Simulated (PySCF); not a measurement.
```xyz
2
charge 0, multiplicity 1
H     2.9639    0.6243    0.8215
F     2.0548    0.7648    0.8174
```

Work out the structure from the coordinates.

Formula HF. The point group is C∞v.

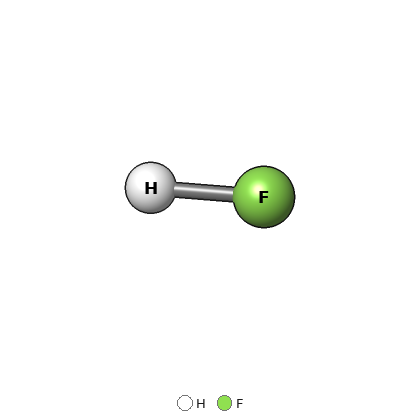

(Drawn from a calculation with PySCF.)

The PBE0-D4/def2-TZVP vibrational analysis behind this (2 atoms in its input) took 2.2 s of wall time on 4 threads of Arm Neoverse V2. The host was shared with other jobs.
